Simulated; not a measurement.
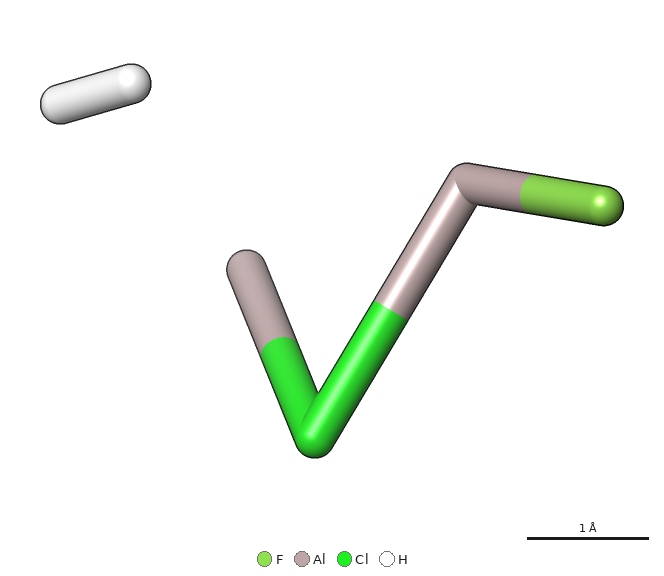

Starting geometry of the run.

Input:

```yaml
crystal:
  periodic: [false, false, false]
  atoms:
    - {symbol: F, position_ang: [0.931882, -0.825948, -1.859043]}
    - {symbol: Al, position_ang: [-0.006904, -0.025429, -0.707891]}
    - {symbol: Al, position_ang: [-2.241577, 0.678560, 0.702806]}
    - {symbol: Cl, position_ang: [-1.997470, -1.462871, -0.479673]}
    - {symbol: H, position_ang: [-0.304720, -0.393551, 2.158201]}
    - {symbol: H, position_ang: [-0.905847, -0.238795, 2.633489]}
basis:
  gaussian: {orbitals: def2-TZVP}
hamiltonian: {xc: pbe0, dispersion: d4}
relax: {f_tol: 0.005, max_steps: 200}
```

It was started with:

```sh
dft run in.yaml --threads 2 --pin off --events-out ev --progress --plain --max-ram 4352MiB
```

Result (its end):

```
mean field -28457.22183963 eV, -1045.7836136086 hartree, gradient 8.8e-5 eV, S^2 0.000000; 1 other end points of the search recorded, 0 dependent functions left out
the calculation of the forces begins
reference -28457.22187042 eV, -1045.7836147401 hartree; 27, 27 occupied and 127, 127 virtual orbitals, 1070 factors
Total energy: -28457.39390162 eV, -1045.7899367702 hartree
Atom 0 at     1.078775    -0.880193    -1.397948 Å, force    -0.000290     0.000374     0.000076 eV/Å
Atom 1 at     0.081999     0.370944    -0.962882 Å, force     0.000569    -0.000102    -0.000159 eV/Å
Atom 2 at    -2.765172     0.614783     0.295092 Å, force    -0.000139     0.000540    -0.000068 eV/Å
Atom 3 at    -2.373223    -1.472698    -0.307761 Å, force    -0.000187    -0.000702     0.000112 eV/Å
Atom 4 at    -0.154913    -0.122991     2.546872 Å, force    -0.000989    -0.002680    -0.001043 eV/Å
Atom 5 at    -0.392102    -0.777879     2.274516 Å, force     0.001038     0.002569     0.001082 eV/Å
Dipole moment:    -0.137019     0.468454     0.139330 e Å
```

Run time: the PBE0-D4/def2-TZVP run behind this (6 atoms in its input) took 2.6 min of wall time on 2 threads of Arm Neoverse V2. The host was shared, so the time is rough. The program was a development build.
